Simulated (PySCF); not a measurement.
**Atomic calculation, with input and output: Ga⁻**

System: Ga⁻, configuration 1s2 2s2 2p6 3s2 3p6 3d10 4s2 4p2, multiplicity 3.
Method: unrestricted wB97X-V, aug-cc-pVDZ-PP with ECP10, scalar-relativistic core potential (PySCF).

### Input
```python
from pyscf import gto, scf, dft, mp, cc
mol = gto.M(atom="Ga 0 0 0", charge=-1, spin=2, symmetry="D2h",
            basis="aug-cc-pVDZ-PP",
            ecp="aug-cc-pVDZ-PP")
mf = dft.UKS(mol, xc="WB97X_V")
mf.irrep_nelec = {'Ag': (4, 4), 'B1g': (1, 1), 'B2g': (1, 1), 'B3g': (1, 1), 'B1u': (2, 1), 'B2u': (2, 1), 'B3u': (1, 1)}
mf.kernel()
```

The script is an equivalent of what the driver set up; the driver started from orbitals of its own, so the log can be shorter than this script's would be, and it computed the properties (radii, ⟨L²⟩, response) afterwards. It held the occupations shell by shell, which the script's counts by irreducible representation don't always enforce.

Hardware: 1 CPU thread, shared host.

### Log (extracts)
```
damping factor = 0
level_shift factor = 0
DIIS = <class 'pyscf.scf.diis.CDIIS'>
diis_start_cycle = 1
diis_space = 10
diis_damp = 0
SCF conv_tol = 1e-09
SCF conv_tol_grad = None
number electrons alpha = 12  beta = 10
XC functionals = WB97X_V
    N. Mardirossian and M. Head-Gordon.,  Phys. Chem. Chem. Phys. 16, 9904-9924 (2014)
NLC functional = WB97X_V
cycle= 1 E= -259.406052900346  delta_E= -0.00706  |g|= 0.0252  |ddm|= 0.256
cycle= 2 E= -259.406417214066  delta_E= -0.000364  |g|= 0.00931  |ddm|= 0.103
cycle= 3 E= -259.406470747306  delta_E= -5.35e-05  |g|= 0.00171  |ddm|= 0.0168
cycle= 4 E= -259.406476861344  delta_E= -6.11e-06  |g|= 0.000237  |ddm|= 0.0139
cycle= 5 E= -259.406477084163  delta_E= -2.23e-07  |g|= 5.2e-05  |ddm|= 0.00279
cycle= 6 E= -259.406477096945  delta_E= -1.28e-08  |g|= 1.08e-05  |ddm|= 0.000597
cycle= 7 E= -259.406477097483  delta_E= -5.38e-10  |g|= 3.1e-06  |ddm|= 0.000111
converged SCF energy = -259.406477097483  <S^2> = 2.0053646  2S+1 = 3.0035743
```

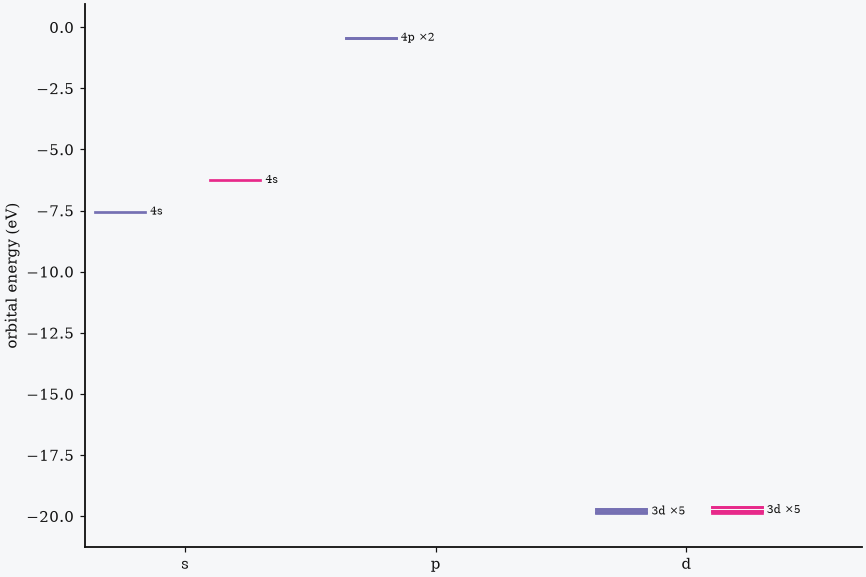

Figure 1. Orbital energies of the mean field, from the top down to −19.9 eV, by angular momentum, α spin at the left of each column and β at the right; ×n counts the orbitals under one label. The highest filled orbital is 4p α at −0.432 eV, the lowest empty one p α at 3.43 eV.

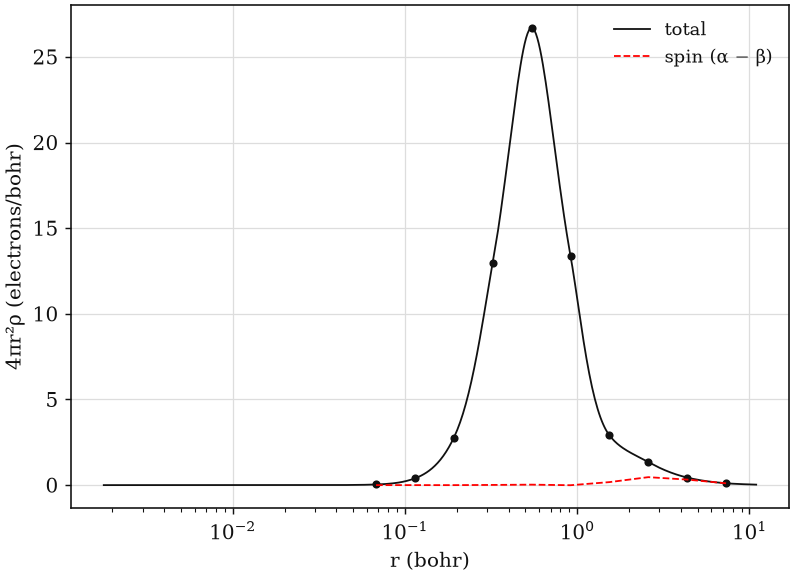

Figure 2. Spherically averaged radial density 4πr²ρ of the mean field (valence electrons alone, under a core potential) and its spin part; markers are the stored points, which are sparse, and the line is a monotone interpolation between them. The largest stored value is 26.7 electrons/bohr at r = 0.54 bohr. Root-mean-square radii of the shells: 3s 0.703, 3p 0.741, 3d 0.910, 4s 2.71, 4p 5.17 bohr.

### Results in brief

```
                                                quantity                     value
                                                 outcome                 converged
total energy (valence electrons, under a core potential)       −259.406477 hartree
                                                    ⟨S²⟩                     2.005
                                                    ⟨L²⟩                      2.01
                                          SCF iterations                         7
                                                CPU time  0.98 s (integrals apart)
```
